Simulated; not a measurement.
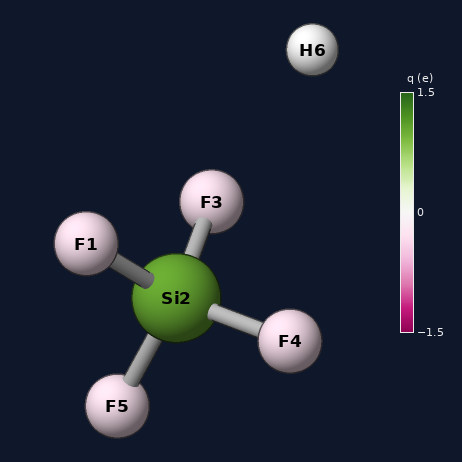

Atoms are coloured by their Mulliken charges. The species is neutral and a spin doublet. The geometry was computed by an optimisation with PBE0-D4/def2-TZVP. No frequency run is at hand to confirm it as a minimum. Level of theory: UKS PBE0-D4/def2-TZVP.

Give the Mulliken charges atom by atom.

| atom | value (e) |
| --- | --- |
| F1 | −0.26 |
| Si2 | 1.03 |
| F3 | −0.26 |
| F4 | −0.26 |
| F5 | −0.26 |
| H6 | 0.00 |

Mulliken values depend strongly on the basis set and can even reverse the polarity of a bond.

The PBE0-D4/def2-TZVP run behind this (6 atoms in its input) took 18 s of wall time on 8 threads of Arm Neoverse V1. The host was shared, so the time is rough. The program was a development build.
